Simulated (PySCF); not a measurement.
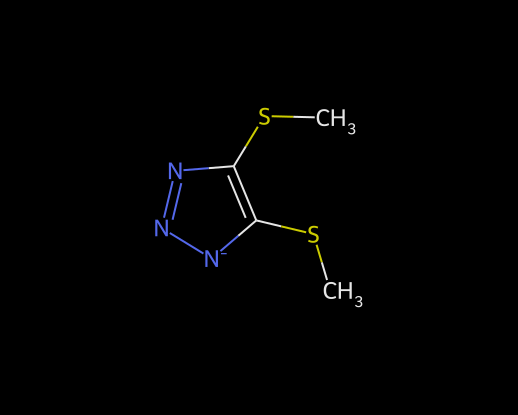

Source: calculation with PySCF.

The species has charge −1 and is a spin singlet.

Write the SMILES.

CSc1nn[n-]c1SC

Give the formula, hydrogens included.

C4H6N3S2, charge -1.

An optimisation with GFN2-xTB gave a structure of which point group?

C2v. Other conformers may differ.

The TDDFT PBE0/def2-SVPD run behind this (15 atoms in its input) took 79 s on one thread of Arm Neoverse N1, with a peak memory of 0.97 GiB. The host was shared with other jobs.
